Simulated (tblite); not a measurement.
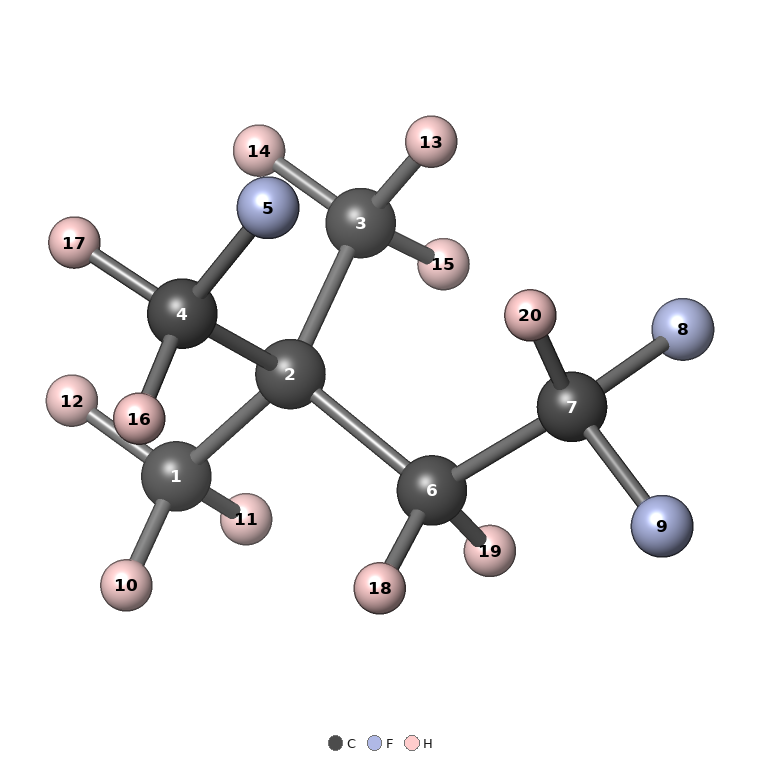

Atoms carry their numbers in the input. The computed structure is the end point of a GFN2-xTB optimisation. A GFN2-xTB frequency run at this geometry shows a minimum.

List the bonds and their lengths. Leave out bonds to hydrogen.

```tsv
bond	length (Å)	order
C1–C2	1.533	single
C2–C3	1.530	single
C2–C4	1.535	single
C2–C6	1.540	single
C4–F5	1.375	single
C6–C7	1.523	single
C7–F8	1.357	single
C7–F9	1.361	single
```

Timing: the GFN2-xTB harmonic vibrations run behind this (20 atoms in its input) needed 1.2 s on one thread of Arm Neoverse N1, with a peak memory of 0.18 GiB. The host was shared with other jobs.
